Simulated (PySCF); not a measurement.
# C₃H₇FOSi: core binding energies at several levels of theory, part 2 of 4

PySCF 2.14.0. Atoms count from 0. The steps go on from the part before.

### Step 5. X-ray photoelectron lines: PBE0, X2C

Job settings and geometry (Å):

```
{"job": {"kind": "xps", "xc": "PBE0"}, "charge": 0, "multiplicity": 1}
C     -1.990688     0.238285    -0.219347
Si    -0.207685     0.641786    -0.553161
O      0.692406    -0.591336    -1.297201
C      1.536298    -0.818948    -0.160682
C      1.006943     0.208814     0.857118
F      0.428649    -0.383105     1.961030
H     -2.050982    -0.603601     0.486308
H     -2.514700    -0.037563    -1.147845
H     -2.511110     1.103091     0.221658
H     -0.053470     1.957253    -1.243514
H      1.415225    -1.842908     0.234248
H      2.595525    -0.668077    -0.432692
H      1.760972     0.933883     1.201446
```

Level: delta-SCF UKS PBE0, pcX-2 on the ionised atom, pcseg-1 elsewhere, spin-free X2C.

What it wrote:

```text
ground state, core basis on atom 0 (C), 154 functions
  cycle   1  E = -583.22126627  |g| = 7.44e-01
  cycle   2  E = -583.05410596  |g| = 1.20e+00
  cycle   3  E = -583.32650659  |g| = 1.11e-01
  cycle   4  E = -583.32868149  |g| = 4.86e-02
  cycle   5  E = -583.32916960  |g| = 9.74e-03
  cycle   6  E = -583.32918338  |g| = 4.01e-03
  cycle   7  E = -583.32918767  |g| = 3.39e-04
  E(ground) = -583.32971805 Eh
hole in C 1s of atom 0
  cycle   1  E = -572.11214754  |g| = 1.51e+00
  cycle   2  E = -571.80175369  |g| = 1.55e+00
  cycle   3  E = -572.64196549  |g| = 2.60e-01
  cycle   4  E = -572.66125267  |g| = 1.50e-01
  cycle   5  E = -572.66986347  |g| = 2.84e-02
  cycle   6  E = -572.67015187  |g| = 9.22e-03
  cycle   7  E = -572.67019609  |g| = 2.40e-03
  cycle   8  E = -572.67020069  |g| = 1.45e-03
  cycle   9  E = -572.67020179  |g| = 5.92e-04
  cycle  10  E = -572.67020167  |g| = 1.31e-04
  E(ion) = -572.67064574 Eh   <S^2> = 0.7626   hole on atom = 1.000   binding energy = 290.048 eV
ground state, core basis on atom 1 (Si), 165 functions
  cycle   1  E = -583.40457199  |g| = 2.10e-01
  cycle   2  E = -583.40468121  |g| = 3.39e-02
  cycle   3  E = -583.40472692  |g| = 2.52e-02
  cycle   4  E = -583.40484515  |g| = 5.13e-03
  cycle   5  E = -583.40484842  |g| = 7.72e-04
  cycle   6  E = -583.40484927  |g| = 1.52e-04
  E(ground) = -583.40515384 Eh
hole in Si 1s of atom 1
  cycle   1  E = -514.52906947  |g| = 4.39e+00
  cycle   2  E = -514.86929939  |g| = 1.96e+00
  cycle   3  E = -515.36212409  |g| = 7.18e-01
  cycle   4  E = -515.56347478  |g| = 3.21e-01
  cycle   5  E = -515.59755693  |g| = 1.13e-01
  cycle   6  E = -515.60306584  |g| = 1.86e-02
  cycle   7  E = -515.60318027  |g| = 8.22e-03
  cycle   8  E = -515.60320381  |g| = 1.76e-03
  cycle   9  E = -515.60320502  |g| = 4.25e-04
  E(ion) = -515.60351926 Eh   <S^2> = 0.7519   hole on atom = 1.000   binding energy = 1844.976 eV
hole in Si 2p of atom 1
  cycle   1  E = -579.14082392  |g| = 1.23e+00
  cycle   2  E = -579.12720008  |g| = 1.01e+00
  cycle   3  E = -579.43324178  |g| = 2.73e-01
  cycle   4  E = -579.46190055  |g| = 1.06e-01
  cycle   5  E = -579.46534987  |g| = 3.77e-02
  cycle   6  E = -579.46597524  |g| = 9.37e-03
  cycle   7  E = -579.46601070  |g| = 1.60e-03
  cycle   8  E = -579.46601148  |g| = 9.52e-04
  cycle   9  E = -579.46601144  |g| = 2.73e-04
  E(ion) = -579.46630946 Eh   <S^2> = 0.7534   hole on atom = 1.002   binding energy = 107.181 eV
  2p3/2 = 106.930 eV   2p1/2 = 107.548 eV
ground state, core basis on atom 2 (O), 154 functions
  cycle   1  E = -583.36144287  |g| = 9.19e-02
  cycle   2  E = -583.36129799  |g| = 4.15e-02
  cycle   3  E = -583.36125478  |g| = 4.53e-02
  cycle   4  E = -583.36160857  |g| = 3.40e-03
  cycle   5  E = -583.36161272  |g| = 4.85e-04
  E(ground) = -583.36196663 Eh
hole in O 1s of atom 2
  cycle   1  E = -562.79822569  |g| = 2.24e+00
  cycle   2  E = -562.45820062  |g| = 2.14e+00
  cycle   3  E = -563.59357454  |g| = 3.32e-01
  cycle   4  E = -563.62306661  |g| = 1.12e-01
  cycle   5  E = -563.62814574  |g| = 3.07e-02
  cycle   6  E = -563.62847311  |g| = 7.79e-03
  cycle   7  E = -563.62849471  |g| = 2.51e-03
  cycle   8  E = -563.62849817  |g| = 6.04e-04
  cycle   9  E = -563.62849844  |g| = 2.96e-04
  E(ion) = -563.62867131 Eh   <S^2> = 0.7590   hole on atom = 1.000   binding energy = 536.970 eV
ground state, core basis on atom 3 (C), 154 functions
  cycle   1  E = -583.33315943  |g| = 8.89e-02
  cycle   2  E = -583.33168785  |g| = 1.13e-01
  cycle   3  E = -583.33393210  |g| = 1.96e-02
  cycle   4  E = -583.33400153  |g| = 3.99e-03
  cycle   5  E = -583.33400400  |g| = 4.18e-04
  E(ground) = -583.33433549 Eh
hole in C 1s of atom 3
  cycle   1  E = -572.05589162  |g| = 1.51e+00
  cycle   2  E = -571.46629961  |g| = 1.81e+00
  cycle   3  E = -572.55940943  |g| = 3.66e-01
  cycle   4  E = -572.59152968  |g| = 2.21e-01
  cycle   5  E = -572.60883808  |g| = 3.34e-02
  cycle   6  E = -572.60929715  |g| = 9.91e-03
  cycle   7  E = -572.60934150  |g| = 3.43e-03
  cycle   8  E = -572.60934953  |g| = 1.85e-03
  cycle   9  E = -572.60935223  |g| = 8.81e-04
  cycle  10  E = -572.60935328  |g| = 1.71e-04
  E(ion) = -572.60965602 Eh   <S^2> = 0.7665   hole on atom = 1.000   binding energy = 291.833 eV
ground state, core basis on atom 4 (C), 154 functions
  cycle   1  E = -583.33593266  |g| = 6.15e-02
  cycle   2  E = -583.33588956  |g| = 2.83e-02
  cycle   3  E = -583.33594500  |g| = 2.34e-02
  cycle   4  E = -583.33604574  |g| = 3.42e-03
  cycle   5  E = -583.33605011  |g| = 4.13e-04
  E(ground) = -583.33636902 Eh
hole in C 1s of atom 4
  cycle   1  E = -572.04657775  |g| = 1.52e+00
  cycle   2  E = -570.37704727  |g| = 2.32e+00
  cycle   3  E = -572.46718899  |g| = 5.81e-01
  cycle   4  E = -572.56472749  |g| = 3.53e-01
  cycle   5  E = -572.60729842  |g| = 7.44e-02
  cycle   6  E = -572.60927598  |g| = 2.49e-02
  cycle   7  E = -572.60956516  |g| = 6.66e-03
  cycle   8  E = -572.60959160  |g| = 3.90e-03
  cycle   9  E = -572.60960082  |g| = 1.39e-03
  cycle  10  E = -572.60960237  |g| = 6.07e-04
  cycle  11  E = -572.60960355  |g| = 1.50e-04
  E(ion) = -572.60990478 Eh   <S^2> = 0.7660   hole on atom = 1.000   binding energy = 291.882 eV
ground state, core basis on atom 5 (F), 154 functions
  cycle   1  E = -583.38096985  |g| = 1.12e-01
  cycle   2  E = -583.38069904  |g| = 5.74e-02
  cycle   3  E = -583.38084714  |g| = 4.99e-02
  cycle   4  E = -583.38122621  |g| = 2.44e-03
  cycle   5  E = -583.38122834  |g| = 6.36e-04
  cycle   6  E = -583.38122846  |g| = 1.85e-04
  E(ground) = -583.38135808 Eh
hole in F 1s of atom 5
  cycle   1  E = -557.06506535  |g| = 2.60e+00
  cycle   2  E = -557.00272805  |g| = 2.10e+00
  cycle   3  E = -557.90801385  |g| = 4.04e-01
  cycle   4  E = -557.93102694  |g| = 3.11e-01
  cycle   5  E = -557.96986735  |g| = 5.55e-02
  cycle   6  E = -557.97091902  |g| = 1.88e-02
  cycle   7  E = -557.97107416  |g| = 2.49e-03
  cycle   8  E = -557.97107696  |g| = 7.97e-04
  cycle   9  E = -557.97107730  |g| = 2.83e-04
  E(ion) = -557.97113866 Eh   <S^2> = 0.7556   hole on atom = 1.000   binding energy = 691.447 eV
```

Wall time 93 s (1 thread of Intel Xeon Platinum 8259CL at 2.50GHz, shared host); peak memory 0.64 GiB.

Binding energies by hole, beside the orbital energy of the ground state; the difference holds orbital relaxation and, for a density functional, its self-interaction error:

| hole | stands for | environment | ΔSCF (eV; 2p as the shell's mean) | −ε (eV) | ⟨S²⟩ |
| --- | --- | --- | --- | --- | --- |
| C1s on C0 | C0 | methyl carbon bonded to Si | 290.05 | 278.3 | 0.763 |
| Si1s on Si1 | Si1 | silicon bonded to 2 C, O, H, in a 4-membered ring | 1844.98 | 1807.2 | 0.752 |
| Si2p on Si1 | Si1 | silicon bonded to 2 C, O, H, in a 4-membered ring | 107.14 | 100.0 | 0.753 |
| O1s on O2 | O2 | oxygen bonded to C, Si, in a 4-membered ring | 536.97 | 522.7 | 0.759 |
| C1s on C3 | C3 | sp3 CH2 bonded to O | 291.83 | 279.9 | 0.766 |
| C1s on C4 | C4 | sp3 CH bonded to F and Si | 291.88 | 280.2 | 0.766 |
| F1s on F5 | F5 | fluorine on an sp3 carbon | 691.45 | 674.3 | 0.756 |

With the spin-orbit splitting: Si1 2p3/2 106.93, 2p1/2 107.55 eV. The table gives each 2p level as the mean over the whole 2p shell (two parts 2p3/2, one part 2p1/2), which differs a little from the single hole in the log.

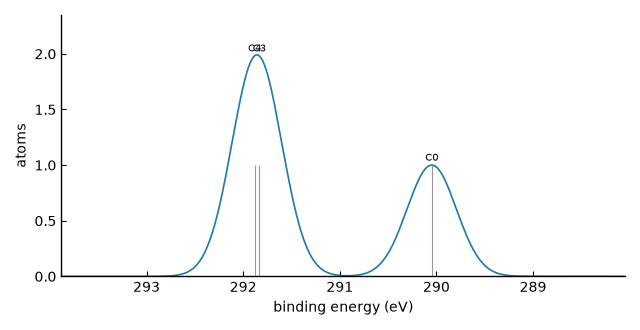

The C1s photoelectron lines, weighted by the number of atoms. Lines are broadened to a width of 0.60 eV (Gaussian).

### Step 6. Core-electron binding energies: PBE, X2C

Settings changed since step 5:

```diff
@@ -1,2 +1,2 @@
-{"job": {"kind": "xps", "xc": "PBE0"}, "charge": 0, "multiplicity": 1}
+{"job": {"kind": "xps", "xc": "PBE"}, "charge": 0, "multiplicity": 1}
 C     -1.990688     0.238285    -0.219347
```

Level: delta-SCF UKS PBE, pcX-2 on the ionised atom, pcseg-1 elsewhere, spin-free X2C.

What it wrote:

```text
ground state, core basis on atom 0 (C), 154 functions
  cycle   1  E = -583.14297480  |g| = 8.50e-01
  cycle   2  E = -582.56442489  |g| = 1.86e+00
  cycle   3  E = -583.27371197  |g| = 2.82e-01
  cycle   4  E = -583.28981349  |g| = 9.48e-02
  cycle   5  E = -583.29162260  |g| = 2.71e-02
  cycle   6  E = -583.29175860  |g| = 1.25e-02
  cycle   7  E = -583.29178959  |g| = 1.77e-03
  cycle   8  E = -583.29179010  |g| = 3.79e-04
  E(ground) = -583.29247967 Eh
hole in C 1s of atom 0
  cycle   1  E = -572.08640561  |g| = 1.52e+00
  cycle   2  E = -571.12827901  |g| = 2.00e+00
  cycle   3  E = -572.56138437  |g| = 4.39e-01
  cycle   4  E = -572.56313376  |g| = 4.53e-01
  cycle   5  E = -572.64401409  |g| = 8.18e-02
  cycle   6  E = -572.64629731  |g| = 3.45e-02
  cycle   7  E = -572.64690033  |g| = 6.13e-03
  cycle   8  E = -572.64691663  |g| = 3.26e-03
  cycle   9  E = -572.64691900  |g| = 7.92e-04
  cycle  10  E = -572.64691972  |g| = 2.10e-04
  E(ion) = -572.64747750 Eh   <S^2> = 0.7603   hole on atom = 1.000   binding energy = 289.665 eV
ground state, core basis on atom 1 (Si), 165 functions
  cycle   1  E = -583.36712130  |g| = 2.69e-01
  cycle   2  E = -583.36711073  |g| = 5.31e-02
  cycle   3  E = -583.36704273  |g| = 4.84e-02
  cycle   4  E = -583.36746973  |g| = 1.37e-02
  cycle   5  E = -583.36750492  |g| = 2.75e-03
  cycle   6  E = -583.36750485  |g| = 6.44e-04
  cycle   7  E = -583.36750662  |g| = 1.85e-04
  E(ground) = -583.36790340 Eh
hole in Si 1s of atom 1
  cycle   1  E = -514.52756678  |g| = 4.42e+00
  cycle   2  E = -514.05728842  |g| = 2.57e+00
  cycle   3  E = -514.76546279  |g| = 1.30e+00
  cycle   4  E = -515.48139766  |g| = 5.95e-01
  cycle   5  E = -515.56293868  |g| = 3.22e-01
  cycle   6  E = -515.60906775  |g| = 7.94e-02
  cycle   7  E = -515.61104188  |g| = 3.61e-02
  cycle   8  E = -515.61146704  |g| = 1.05e-02
  cycle   9  E = -515.61151833  |g| = 2.10e-03
  cycle  10  E = -515.61151984  |g| = 6.35e-04
  cycle  11  E = -515.61152055  |g| = 2.20e-04
  E(ion) = -515.61192536 Eh   <S^2> = 0.7515   hole on atom = 1.000   binding energy = 1843.734 eV
hole in Si 2p of atom 1
  cycle   1  E = -579.11467186  |g| = 1.24e+00
  cycle   2  E = -578.65540977  |g| = 1.45e+00
  cycle   3  E = -579.32349099  |g| = 5.19e-01
  cycle   4  E = -579.42774543  |g| = 2.06e-01
  cycle   5  E = -579.43865608  |g| = 1.00e-01
  cycle   6  E = -579.44294937  |g| = 3.63e-02
  cycle   7  E = -579.44346454  |g| = 6.78e-03
  cycle   8  E = -579.44347990  |g| = 2.43e-03
  cycle   9  E = -579.44348355  |g| = 5.08e-04
  cycle  10  E = -579.44348341  |g| = 2.18e-04
  E(ion) = -579.44386862 Eh   <S^2> = 0.7523   hole on atom = 1.002   binding energy = 106.778 eV
  2p3/2 = 106.514 eV   2p1/2 = 107.141 eV
ground state, core basis on atom 2 (O), 154 functions
  cycle   1  E = -583.32271471  |g| = 1.15e-01
  cycle   2  E = -583.32210366  |g| = 6.70e-02
  cycle   3  E = -583.32152578  |g| = 8.95e-02
  cycle   4  E = -583.32293996  |g| = 8.81e-03
  cycle   5  E = -583.32296140  |g| = 1.15e-03
  cycle   6  E = -583.32296082  |g| = 4.52e-04
  E(ground) = -583.32342420 Eh
hole in O 1s of atom 2
  cycle   1  E = -562.76812487  |g| = 2.25e+00
  cycle   2  E = -561.56013991  |g| = 2.67e+00
  cycle   3  E = -563.45082763  |g| = 6.10e-01
  cycle   4  E = -563.52104767  |g| = 4.39e-01
  cycle   5  E = -563.59510603  |g| = 1.20e-01
  cycle   6  E = -563.59899599  |g| = 4.64e-02
  cycle   7  E = -563.59987244  |g| = 5.99e-03
  cycle   8  E = -563.59988698  |g| = 1.36e-03
  cycle   9  E = -563.59988832  |g| = 4.69e-04
  E(ion) = -563.60013479 Eh   <S^2> = 0.7572   hole on atom = 1.000   binding energy = 536.698 eV
ground state, core basis on atom 3 (C), 154 functions
  cycle   1  E = -583.29479648  |g| = 1.01e-01
  cycle   2  E = -583.29095877  |g| = 1.61e-01
  cycle   3  E = -583.29546523  |g| = 3.69e-02
  cycle   4  E = -583.29570055  |g| = 1.09e-02
  cycle   5  E = -583.29572960  |g| = 1.34e-03
  cycle   6  E = -583.29573152  |g| = 5.41e-04
  cycle   7  E = -583.29573045  |g| = 1.06e-04
  E(ground) = -583.29615646 Eh
hole in C 1s of atom 3
  cycle   1  E = -572.03284304  |g| = 1.52e+00
  cycle   2  E = -568.68528907  |g| = 2.80e+00
  cycle   3  E = -572.09280158  |g| = 1.04e+00
  cycle   4  E = -572.45168734  |g| = 6.03e-01
  cycle   5  E = -572.57528994  |g| = 1.74e-01
  cycle   6  E = -572.58432275  |g| = 8.74e-02
  cycle   7  E = -572.58756412  |g| = 1.75e-02
  cycle   8  E = -572.58767131  |g| = 6.80e-03
  cycle   9  E = -572.58768979  |g| = 1.88e-03
  cycle  10  E = -572.58769281  |g| = 4.60e-04
  E(ion) = -572.58807850 Eh   <S^2> = 0.7628   hole on atom = 1.000   binding energy = 291.382 eV
ground state, core basis on atom 4 (C), 154 functions
  cycle   1  E = -583.29745673  |g| = 7.65e-02
  cycle   2  E = -583.29712971  |g| = 5.06e-02
  cycle   3  E = -583.29721622  |g| = 4.66e-02
  cycle   4  E = -583.29760641  |g| = 7.29e-03
  cycle   5  E = -583.29761781  |g| = 1.24e-03
  cycle   6  E = -583.29761777  |g| = 5.05e-04
  cycle   7  E = -583.29761779  |g| = 5.16e-05
  E(ground) = -583.29802999 Eh
hole in C 1s of atom 4
  cycle   1  E = -572.02381063  |g| = 1.53e+00
  cycle   2  E = -568.27615634  |g| = 3.02e+00
  cycle   3  E = -572.07576172  |g| = 1.13e+00
  cycle   4  E = -572.48801668  |g| = 5.23e-01
  cycle   5  E = -572.57824657  |g| = 1.63e-01
  cycle   6  E = -572.58635953  |g| = 6.94e-02
  cycle   7  E = -572.58832746  |g| = 1.47e-02
  cycle   8  E = -572.58839636  |g| = 6.92e-03
  cycle   9  E = -572.58841658  |g| = 1.57e-03
  cycle  10  E = -572.58841802  |g| = 4.40e-04
  E(ion) = -572.58878826 Eh   <S^2> = 0.7627   hole on atom = 1.000   binding energy = 291.413 eV
ground state, core basis on atom 5 (F), 154 functions
  cycle   1  E = -583.34303348  |g| = 1.40e-01
  cycle   2  E = -583.34195075  |g| = 9.46e-02
  cycle   3  E = -583.34200757  |g| = 9.42e-02
  cycle   4  E = -583.34338245  |g| = 4.63e-03
  cycle   5  E = -583.34338823  |g| = 1.45e-03
  cycle   6  E = -583.34338920  |g| = 5.20e-04
  cycle   7  E = -583.34338958  |g| = 1.27e-04
  E(ground) = -583.34355110 Eh
hole in F 1s of atom 5
  cycle   1  E = -557.03283768  |g| = 2.61e+00
  cycle   2  E = -555.18187467  |g| = 2.87e+00
  cycle   3  E = -556.96672347  |g| = 1.42e+00
  cycle   4  E = -557.86172290  |g| = 4.93e-01
  cycle   5  E = -557.91135624  |g| = 2.72e-01
  cycle   6  E = -557.93958874  |g| = 7.94e-02
  cycle   7  E = -557.94224346  |g| = 1.15e-02
  cycle   8  E = -557.94230710  |g| = 4.36e-03
  cycle   9  E = -557.94231608  |g| = 1.12e-03
  cycle  10  E = -557.94231697  |g| = 2.10e-04
  E(ion) = -557.94238450 Eh   <S^2> = 0.7546   hole on atom = 1.000   binding energy = 691.201 eV
```

Run time: 48 s. Hardware: 1 thread of Intel Xeon Platinum 8259CL at 2.50GHz, shared host; peak memory 0.6 GiB.

The holes in one table. −ε is the ground-state orbital energy:

| hole | stands for | environment | ΔSCF (eV; 2p as the shell's mean) | −ε (eV) | ⟨S²⟩ |
| --- | --- | --- | --- | --- | --- |
| C1s on C0 | C0 | methyl carbon bonded to Si | 289.67 | 269.0 | 0.760 |
| Si1s on Si1 | Si1 | silicon bonded to 2 C, O, H, in a 4-membered ring | 1843.73 | 1783.9 | 0.751 |
| Si2p on Si1 | Si1 | silicon bonded to 2 C, O, H, in a 4-membered ring | 106.72 | 94.4 | 0.752 |
| O1s on O2 | O2 | oxygen bonded to C, Si, in a 4-membered ring | 536.70 | 510.3 | 0.757 |
| C1s on C3 | C3 | sp3 CH2 bonded to O | 291.38 | 270.6 | 0.763 |
| C1s on C4 | C4 | sp3 CH bonded to F and Si | 291.41 | 270.9 | 0.763 |
| F1s on F5 | F5 | fluorine on an sp3 carbon | 691.20 | 660.3 | 0.755 |

With the spin-orbit splitting: Si1 2p3/2 106.51, 2p1/2 107.14 eV. The table gives each 2p level as the mean over the whole 2p shell (two parts 2p3/2, one part 2p1/2), which differs a little from the single hole in the log.

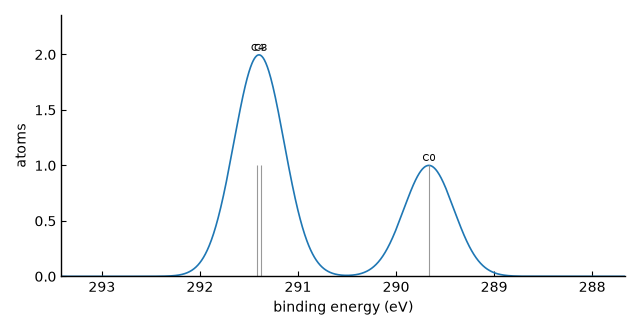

The C1s photoelectron lines, weighted by the number of atoms. Lines are broadened to a width of 0.60 eV (Gaussian).

(Continued in part 3 of 4.)
